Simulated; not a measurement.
**SnGe2O3: from a guess to a relaxed structure**

Where does this trial cell of SnGe2O3 go when cell and atoms are let free?

Computed with an electronic-structure code (DFT PBE, scalar-relativistic, plane waves, PAW, unless a step's input says otherwise).

## Step 1: The starting structure

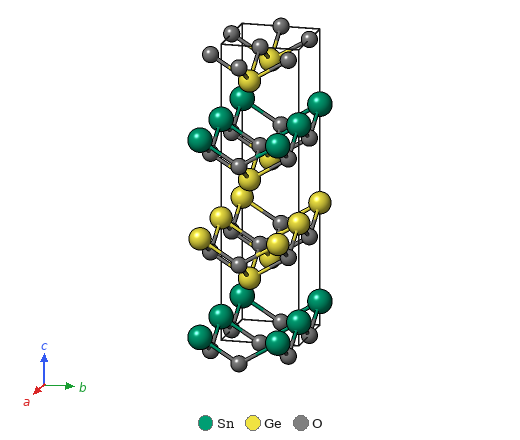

Start, viewed slightly off an axis; tin teal, germanium yellow, oxygen grey. 2×1×1 cells are drawn. Atoms on the faces are drawn again on the opposite ones.

As a file:

```cif
data_structure
_symmetry_space_group_name_H-M 'P 1'
_symmetry_Int_Tables_number 1
_cell_length_a 3.6637
_cell_length_b 3.6637
_cell_length_c 13.9804
_cell_angle_alpha 90.000
_cell_angle_beta 90.000
_cell_angle_gamma 90.000
_cell_volume 187.66
loop_
_atom_site_label
_atom_site_type_symbol
_atom_site_fract_x
_atom_site_fract_y
_atom_site_fract_z
_atom_site_occupancy
Sn1 Sn 0.00000 0.00000 0.07950 1
Sn2 Sn 0.00000 0.00000 0.74617 1
Ge1 Ge 0.00000 0.00000 0.41283 1
Ge2 Ge 0.50000 0.50000 0.25383 1
Ge3 Ge 0.50000 0.50000 0.58717 1
Ge4 Ge 0.50000 0.50000 0.92050 1
O1 O 0.00000 0.50000 0.00000 1
O2 O 0.00000 0.50000 0.33333 1
O3 O 0.00000 0.50000 0.66667 1
O4 O 0.50000 0.00000 0.00000 1
O5 O 0.50000 0.00000 0.33333 1
O6 O 0.50000 0.00000 0.66667 1
```

The start is an ordering of an alloy on its end members' structure types: elements ordered on the sites of the SnO type, Ge/Sn on Sn (P4mm, No. 99).

## Step 2: A first look at the guess

input.yaml reads:

```yaml
crystal:
  lattice:
    - [3.66373541, 0.0, 0.0]
    - [0.0, 3.66373541, 0.0]
    - [0.0, 0.0, 13.98039775]
  atoms:
    - { symbol: Sn, position: [0.0, 0.0, 0.0795] }
    - { symbol: Sn, position: [0.0, 0.0, 0.74616667] }
    - { symbol: Ge, position: [0.0, 0.0, 0.41283333] }
    - { symbol: Ge, position: [0.5, 0.5, 0.25383333] }
    - { symbol: Ge, position: [0.5, 0.5, 0.58716667] }
    - { symbol: Ge, position: [0.5, 0.5, 0.9205] }
    - { symbol: O, position: [0.0, 0.5, 0.0] }
    - { symbol: O, position: [0.0, 0.5, 0.33333333] }
    - { symbol: O, position: [0.0, 0.5, 0.66666667] }
    - { symbol: O, position: [0.5, 0.0, 0.0] }
    - { symbol: O, position: [0.5, 0.0, 0.33333333] }
    - { symbol: O, position: [0.5, 0.0, 0.66666667] }
basis:
  ecutwfc: 420
kpoints:
  mp_grid: { grid: [6, 6, 2] }
hamiltonian:
  xc: pbe
scf:
  occupations: { method: gaussian, width: 0.1 }
  lower_state_search: "off"
output:
  forces: true
  stress: true
  eigenvalues: true
```

Started as:

```console
dft run input.yaml --threads 1 --pin off --max-ram 2560MiB --backend cpu --events-out ev --progress --plain --runs-dir out
```

The log of the run (excerpt; [...] marks lines left out):

```text
Warning: RAYON_NUM_THREADS=1 ignored (pool sized by the plan → 1); use --threads N
[...]
Pseudopotentials: kind: paw
Pseudopotential: Sn, paw, valence charge 14, recommended cutoff 420 eV (normal), Sn.paw
Pseudopotential: Ge, paw, valence charge 14, recommended cutoff 420 eV (normal), Ge.paw
Pseudopotential: O, paw, valence charge 6, recommended cutoff 420 eV (normal), O.paw
Functional definition: PBE
[...]
Crystal: 12 atoms, lattice volume = 187.658 Å³
Basis set: ecut = 420 eV, 3663 PW (Γ), exchange–correlation on 50×50×192 points (8 copies of the dense FFT grid, shifted against one another)
Bands: 72, of which v1, the nominal top of the filled ones, is band 60 counted from 1 (59 counted from 0)
Symmetry: 8 space group operations
[...]
Entropy (-TS):   -0.000008 eV (-0.001 meV/atom)
Fermi energy:    9.173854 eV
[...]
--- Forces (eV/Å), atoms counted from 1 ---
  atom   1  Sn     0.00000000     0.00000000     1.47715257
  atom   2  Sn     0.00000000     0.00000000     1.52744216
  atom   3  Ge    -0.00000000     0.00000000    -1.76840196
  atom   4  Ge     0.00000000     0.00000000     1.18732986
  atom   5  Ge     0.00000000    -0.00000000     0.67573040
  atom   6  Ge     0.00000000     0.00000000     0.82611461
  atom   7  O     -0.00000000     0.00000000    -1.15446758
  atom   8  O     -0.00000000    -0.00000000     0.33799715
[...]
--- Stress (GPa, compression-positive) ---
        3.008974       0.000000       0.000000
        0.000000       3.008974       0.000000
        0.000000       0.000000      -0.296299
  P = ⅓ Tr σ = 1.9072 GPa (19.072 kbar)
--- Band table (eV; the first three rows and the last of 20) ---
[...]
```

Wall time 20 s (1 thread of Intel Xeon Platinum 8259CL at 2.50GHz (Skylake/Cascade Lake), shared host); peak memory 0.56 GiB.

From the probe: pressure 1.9 GPa, largest force 1.77 eV/Å, gap on this mesh 0.51 eV. A cheap, loose relaxation comes first.

[end of part 1 of 4]
